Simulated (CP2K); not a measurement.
# Inner-shell spectrum of hydrogen sulfide, part 2 of 2

Wanted: line positions and strengths at the S L₂,₃ edge of hydrogen sulfide.

CP2K 2026.2; core excitations of hydrogen sulfide by linear-response TDDFT with core-valence separation.

So far. Step 4 (GW2X correction, S L₂,₃ edge): The lowest line over the strength cut lies at 165.02 eV, against 162.33 eV (PBEh(45%), aug-cc-pVTZ). Step 5 (Another functional, S L₂,₃ edge): The lowest line over the strength cut lies at 154.09 eV, against 162.33 eV (PBEh(45%), aug-cc-pVTZ).

### 6. Another basis, S L₂,₃ edge

Level of this step: core excitations by linear-response TDDFT with core-valence separation, all-electron GAPW, PBEh(45%), spin-orbit coupling (CP2K).

Changed: basis from aug-cc-pVTZ to pc-1.

Contents of run.inp:

```
&GLOBAL
  PROJECT mol
  RUN_TYPE ENERGY
  PRINT_LEVEL LOW
  PREFERRED_DIAG_LIBRARY SCALAPACK
&END GLOBAL
&FORCE_EVAL
  &DFT
    BASIS_SET_FILE_NAME EMSL_BASIS_SETS
    POTENTIAL_FILE_NAME POTENTIAL
    AUTO_BASIS RI_XAS MEDIUM
    CHARGE 0
    &MGRID
      CUTOFF 300
      REL_CUTOFF 50
      NGRIDS 5
    &END MGRID
    &QS
      METHOD GAPW
    &END QS
    &POISSON
      PERIODIC NONE
      PSOLVER WAVELET
    &END POISSON
    &SCF
      SCF_GUESS ATOMIC
      EPS_SCF 1.0E-07
      MAX_SCF 60
    &END SCF
    &RELATIVISTIC
      METHOD ZORA
      ZORA_TYPE MP
      TRANSFORMATION ATOM
    &END RELATIVISTIC
    &XC
      &XC_FUNCTIONAL
        &HYB_GGA_XC_PBEH
          _BETA 0.45
        &END HYB_GGA_XC_PBEH
      &END XC_FUNCTIONAL
      &HF
        FRACTION 0.45
        &MEMORY
          MAX_MEMORY 3000
        &END MEMORY
      &END HF
    &END XC
    &XAS_TDP
      &DONOR_STATES
        DEFINE_EXCITED BY_INDEX
        ATOM_LIST 1
        STATE_TYPES 2p
        N_SEARCH 5
        LOCALIZE
      &END DONOR_STATES
      TAMM_DANCOFF T
      N_EXCITED 16
      EXCITATIONS RCS_SINGLET
      EXCITATIONS RCS_TRIPLET
      SOC
      GRID S 150 200
      &KERNEL
        RI_REGION 3
        &XC_FUNCTIONAL
          &HYB_GGA_XC_PBEH
            _BETA 0.45
          &END HYB_GGA_XC_PBEH
        &END XC_FUNCTIONAL
        &EXACT_EXCHANGE
          FRACTION 0.45
        &END EXACT_EXCHANGE
      &END KERNEL
    &END XAS_TDP
    &LOCALIZE
    &END LOCALIZE
  &END DFT
  &SUBSYS
    &CELL
      ABC 10 10 10
      PERIODIC NONE
    &END CELL
    &TOPOLOGY
      &CENTER_COORDINATES
      &END CENTER_COORDINATES
    &END TOPOLOGY
    &COORD
      S    -0.036967    0.627158    0.000000
      H    -0.945818   -0.370416    0.000000
      H     0.982785   -0.256741    0.000000
    &END COORD
    &KIND S
      BASIS_SET pc-1
      POTENTIAL ALL
    &END KIND
    &KIND H
      BASIS_SET pc-1
      POTENTIAL ALL
    &END KIND
  &END SUBSYS
&END FORCE_EVAL
```

Run with:

```
$ OMP_NUM_THREADS=2 cp2k.psmp -i run.inp -o run.out
```

Numbers of over 12 decimals in the logs are rounded to 6 here.

The log of the run:

```text
 [... SCF ...]
 Total energy:                                              -400.824052
 [...]
  # Start of calculations for donor state of type 2p for atom   1 of kind S
    The following localized MO(s) have been associated with the donor state(s)
    based on the overlap with the components of a minimal STO basis:
                                             Spin   MO index     overlap(sum)
                                                1          3          1.05179
[...]
1         5      1.000
    Calculations done:
    First singlet XAS excitation energy (eV):                163.328462
    First triplet XAS excitation energy (eV):                163.124037
    First SOC XAS excitation energy (eV):                    162.760229
  !===========================================================================!
  !     End of TDDFPT driven X-rays absorption spectroscopy calculations      !
  !===========================================================================!
 ENERGY| Total FORCE_EVAL ( QS ) energy [hartree]           -400.824052
```

It took 11 s on 2 threads of Arm Neoverse V2, shared host; peak memory 0.8 GiB; 17 s of CPU time.

The lowest line over the strength cut lies at 162.96 eV, against 162.33 eV (PBEh(45%), aug-cc-pVTZ).

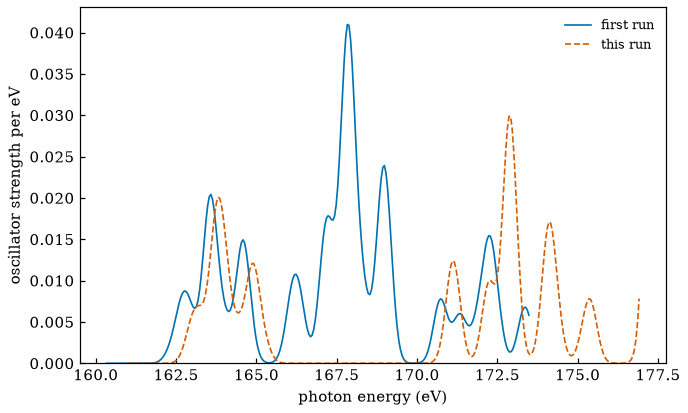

This run beside the first.

### 7. Another basis, S L₂,₃ edge

Changed: basis from aug-cc-pVTZ to aug-pc-1.

Contents of run.inp:

```
&GLOBAL
  PROJECT mol
  RUN_TYPE ENERGY
  PRINT_LEVEL LOW
  PREFERRED_DIAG_LIBRARY SCALAPACK
&END GLOBAL
&FORCE_EVAL
  &DFT
    BASIS_SET_FILE_NAME EMSL_BASIS_SETS
    POTENTIAL_FILE_NAME POTENTIAL
    AUTO_BASIS RI_XAS MEDIUM
    CHARGE 0
    &MGRID
      CUTOFF 300
      REL_CUTOFF 50
      NGRIDS 5
    &END MGRID
    &QS
      METHOD GAPW
    &END QS
    &POISSON
      PERIODIC NONE
      PSOLVER WAVELET
    &END POISSON
    &SCF
      SCF_GUESS ATOMIC
      EPS_SCF 1.0E-07
      MAX_SCF 60
    &END SCF
    &RELATIVISTIC
      METHOD ZORA
      ZORA_TYPE MP
      TRANSFORMATION ATOM
    &END RELATIVISTIC
    &XC
      &XC_FUNCTIONAL
        &HYB_GGA_XC_PBEH
          _BETA 0.45
        &END HYB_GGA_XC_PBEH
      &END XC_FUNCTIONAL
      &HF
        FRACTION 0.45
        &MEMORY
          MAX_MEMORY 3000
        &END MEMORY
      &END HF
    &END XC
    &XAS_TDP
      &DONOR_STATES
        DEFINE_EXCITED BY_INDEX
        ATOM_LIST 1
        STATE_TYPES 2p
        N_SEARCH 5
        LOCALIZE
      &END DONOR_STATES
      TAMM_DANCOFF T
      N_EXCITED 16
      EXCITATIONS RCS_SINGLET
      EXCITATIONS RCS_TRIPLET
      SOC
      GRID S 150 200
      &KERNEL
        RI_REGION 3
        &XC_FUNCTIONAL
          &HYB_GGA_XC_PBEH
            _BETA 0.45
          &END HYB_GGA_XC_PBEH
        &END XC_FUNCTIONAL
        &EXACT_EXCHANGE
          FRACTION 0.45
        &END EXACT_EXCHANGE
      &END KERNEL
    &END XAS_TDP
    &LOCALIZE
    &END LOCALIZE
  &END DFT
  &SUBSYS
    &CELL
      ABC 10 10 10
      PERIODIC NONE
    &END CELL
    &TOPOLOGY
      &CENTER_COORDINATES
      &END CENTER_COORDINATES
    &END TOPOLOGY
    &COORD
      S    -0.036967    0.627158    0.000000
      H    -0.945818   -0.370416    0.000000
      H     0.982785   -0.256741    0.000000
    &END COORD
    &KIND S
      BASIS_SET aug-pc-1
      POTENTIAL ALL
    &END KIND
    &KIND H
      BASIS_SET aug-pc-1
      POTENTIAL ALL
    &END KIND
  &END SUBSYS
&END FORCE_EVAL
```

The log of the run:

```text
 [... SCF ...]
 Total energy:                                              -400.828101
 [...]
  # Start of calculations for donor state of type 2p for atom   1 of kind S
    The following localized MO(s) have been associated with the donor state(s)
    based on the overlap with the components of a minimal STO basis:
                                             Spin   MO index     overlap(sum)
                                                1          3          1.05201
[...]
1         5      1.000
    Calculations done:
    First singlet XAS excitation energy (eV):                163.273115
    First triplet XAS excitation energy (eV):                163.084382
    First SOC XAS excitation energy (eV):                    162.717025
  !===========================================================================!
  !     End of TDDFPT driven X-rays absorption spectroscopy calculations      !
  !===========================================================================!
 ENERGY| Total FORCE_EVAL ( QS ) energy [hartree]           -400.828101
```

It took 14 s on 2 threads; peak memory 0.8 GiB; 23 s of CPU time.

The lowest line over the strength cut lies at 162.91 eV, against 162.33 eV (PBEh(45%), aug-cc-pVTZ).

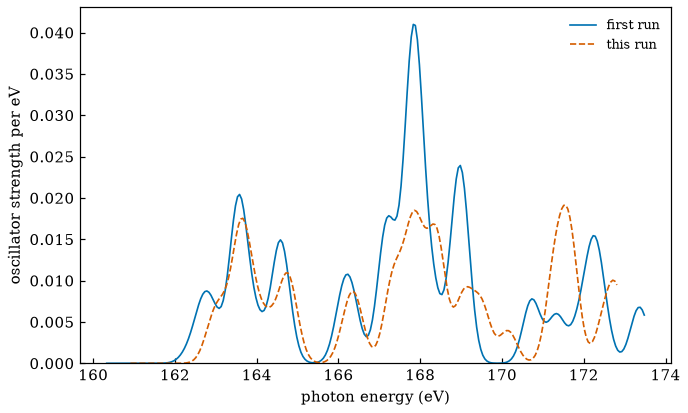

This run beside the first.

### 8. The S L₂,₃ edge level by level

```
           level  exact exchange (%)  S1 (eV)
             PBE                   0    154.2
       PBEh(45%)                  45    162.8
PBEh(45%) + GW2X                  45    165.5
```

First maxima of the broadened partial spectra.

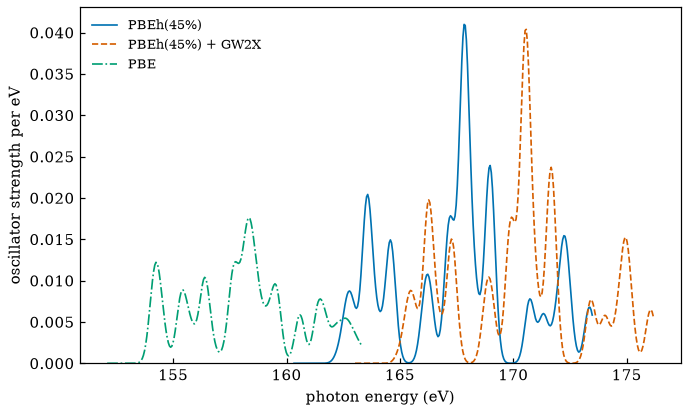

The spectrum at each level.

### 9. What came out

```
S L₂,₃ edge, leading lines, PBEh(45%) + GW2X : S1 165.37 eV
```

What this shows: Lines are vertical, at one geometry, with no vibrational structure. GW2X ionisation energies and lines can be off by 1 to 2 eV either way, and a good line position may hide errors that cancel. Rydberg lines, and the discretised continuum above threshold, depend on the basis and the box.

[Banner, clock and machine lines of the logs are left out without a mark of their own.]

[Logs are printed without paths, hosts, clocks, repeated set-up lines and the standing remarks that a program may print on its own settings, such as how far it seeks lower states.]

[Hosts, paths, dates, database ids (printed as entryN), source tags and the programs' standing remarks are cut or masked in the printed files.]
